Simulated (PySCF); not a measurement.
Atomic calculation, with input and output: Sr²⁺

- system: Sr²⁺, configuration 1s2 2s2 2p6 3s2 3p6 3d10 4s2 4p6, multiplicity 1.
- method: unrestricted HF, def2-SVP with ECP28, scalar-relativistic core potential (PySCF)

### The input
```python
from pyscf import gto, scf, dft, mp, cc
import basis_set_exchange as bse
txt = bse.get_basis("def2-SVP", elements=["Sr"], fmt="nwchem", header=False)
cut = txt.index("\nECP")
mol = gto.M(atom="Sr 0 0 0", charge=2, spin=0, symmetry="D2h",
            basis=gto.basis.parse(txt[:cut]),
            ecp={"Sr": gto.basis.parse_ecp(txt[cut:])})
mf = scf.UHF(mol)
mf.irrep_nelec = {'Ag': (1, 1), 'B1u': (1, 1), 'B2u': (1, 1), 'B3u': (1, 1)}
mf.kernel()
```

The script is an equivalent of what the driver set up; the driver computed the properties (radii, ⟨L²⟩, response) afterwards. It also set what the script leaves out: max_cycle = 50, level_shift = 0.5, guess = 1e. It held the occupations shell by shell, which the script's counts by irreducible representation don't always enforce.

Hardware: 1 thread of Arm Neoverse N1, 77 GiB of memory available, shared host.

Launched within a batch (the task file carries these settings):
```bash
OMP_NUM_THREADS=1 python <driver script> TASK.json OUT
```

### Output (extracts)
```
damping factor = 0
level_shift factor = 0.5
DIIS = <class 'pyscf.scf.diis.CDIIS'>
diis_start_cycle = 1
diis_space = 10
diis_damp = 0
SCF conv_tol = 1e-09
SCF conv_tol_grad = None
number electrons alpha = 4  beta = 4
irrep_nelec {'Ag': (1, 1), 'B1g': (0, 0), 'B2g': (0, 0), 'B3g': (0, 0), 'B1u': (1, 1), 'B2u': (1, 1), 'B3u': (1, 1)}
alpha HOMO (B2u) = -1.46667026754472  LUMO (Ag) = 0.127113430791931
  HOMO = -1.46667026754  LUMO = 0.127113430792  gap/eV = 43.36906
cycle= 1 E= -29.74718393337  delta_E= -0.23  |g|= 0.211  |ddm|= 0.883
alpha HOMO (B3u) = -1.53904052001566  LUMO (Ag) = 0.124674668424823
  HOMO = -1.53904052002  LUMO = 0.124674668425  gap/eV = 45.27200
cycle= 2 E= -29.7772603712568  delta_E= -0.0301  |g|= 0.0701  |ddm|= 0.286
alpha HOMO (B1u) = -1.58550295104727  LUMO (Ag) = 0.117957551504033
  HOMO = -1.58550295105  LUMO = 0.117957551504  gap/eV = 46.35352
cycle= 3 E= -29.7807238376814  delta_E= -0.00346  |g|= 0.0175  |ddm|= 0.0963
alpha HOMO (B3u) = -1.58674480956099  LUMO (Ag) = 0.117214482988557
  HOMO = -1.58674480956  LUMO = 0.117214482989  gap/eV = 46.36709
cycle= 4 E= -29.7809435325818  delta_E= -0.00022  |g|= 0.00485  |ddm|= 0.0215
alpha HOMO (B3u) = -1.58661045081301  LUMO (Ag) = 0.117333497095379
  HOMO = -1.58661045081  LUMO = 0.117333497095  gap/eV = 46.36668
cycle= 5 E= -29.7809607716313  delta_E= -1.72e-05  |g|= 0.00127  |ddm|= 0.00605
alpha HOMO (B2u) = -1.5866269031989  LUMO (Ag) = 0.117320520684116
  HOMO = -1.5866269032  LUMO = 0.117320520684  gap/eV = 46.36677
cycle= 6 E= -29.7809619620931  delta_E= -1.19e-06  |g|= 0.000346  |ddm|= 0.00151
alpha HOMO (B2u) = -1.58662010945851  LUMO (Ag) = 0.11732592424223
  HOMO = -1.58662010946  LUMO = 0.117325924242  gap/eV = 46.36673
cycle= 7 E= -29.7809620521178  delta_E= -9e-08  |g|= 9.05e-05  |ddm|= 0.000405
alpha HOMO (B1u) = -1.58662148544628  LUMO (Ag) = 0.117324870840985
  HOMO = -1.58662148545  LUMO = 0.117324870841  gap/eV = 46.36674
cycle= 8 E= -29.7809620583595  delta_E= -6.24e-09  |g|= 2.44e-05  |ddm|= 0.000101
alpha HOMO (B2u) = -1.58662148645174  LUMO (Ag) = 0.117324870604059
  HOMO = -1.58662148645  LUMO = 0.117324870604  gap/eV = 46.36674
cycle= 9 E= -29.7809620588168  delta_E= -4.57e-10  |g|= 6.61e-06  |ddm|= 2.64e-05
converged SCF energy = -29.7809620588168  <S^2> = -8.8817842e-16  2S+1 = 1
```

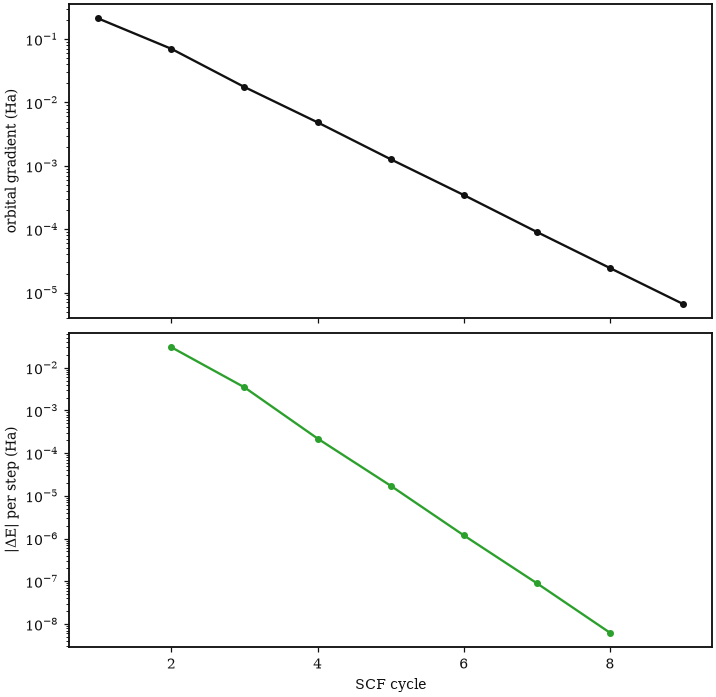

Figure 1. Convergence: orbital gradient and change of the energy from step to step (the smallest changes aren't drawn) against the SCF cycle. The residual falls at every step. It goes from 0.21 to 6.6×10⁻⁶ in 9 steps.

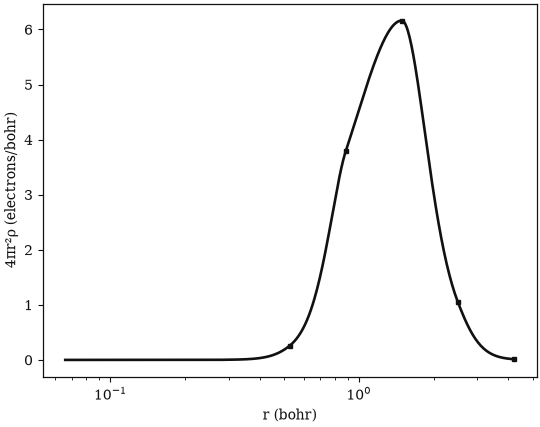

Figure 2. Spherically averaged radial density 4πr²ρ of the mean field (valence electrons alone, under a core potential); markers are the stored points, which are sparse, and the line is a monotone interpolation between them. The largest stored value is 6.16 electrons/bohr at r = 1.5 bohr. Root-mean-square radii of the shells: 4s 1.46, 4p 1.67 bohr.

### Results in brief

- outcome: converged
- total energy (valence electrons, under a core potential): −29.780962 hartree
- SCF iterations: 9

### Notes

To bear in mind: level shift left on, which raises the virtual orbital energies.

Cost: the PySCF run behind this took 0.1 s of wall time on one thread of Arm Neoverse N1. The machine was shared with other jobs, which can slow a run. Work shared with other runs, such as the integrals, isn't counted.
